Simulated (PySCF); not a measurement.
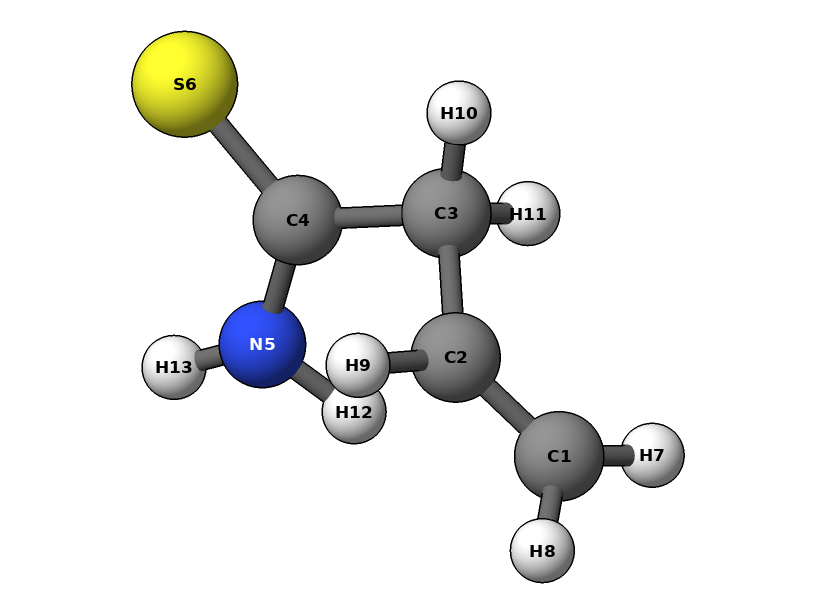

Geometry: a distorted geometry made from a computed GFN2-xTB structure, not a minimum. Method: GIAO PBE0/pcSseg-1 NMR shielding, non-relativistic, gas phase (PySCF 2.14.0). Principal shieldings σ11 ≤ σ22 ≤ σ33, span Ω = σ33 − σ11, skew κ = 3(σiso − σ22)/Ω.

Give the shielding tensors of the S atoms.

| atom | σ11 | σ22 | σ33 | σiso | Ω | κ |
| --- | --- | --- | --- | --- | --- | --- |
| S6 | −319.0 | 33.0 | 589.5 | 101.1 | 908.5 | 0.23 |

Shieldings and span in ppm.

Cost: the PBE0/pcSseg-1 NMR shielding run behind this (13 atoms in its input) took 38 s of wall time on one thread of Intel Xeon at 2.7 GHz, with a peak memory of 0.7 GiB. The host was shared with other jobs, which can slow a run.
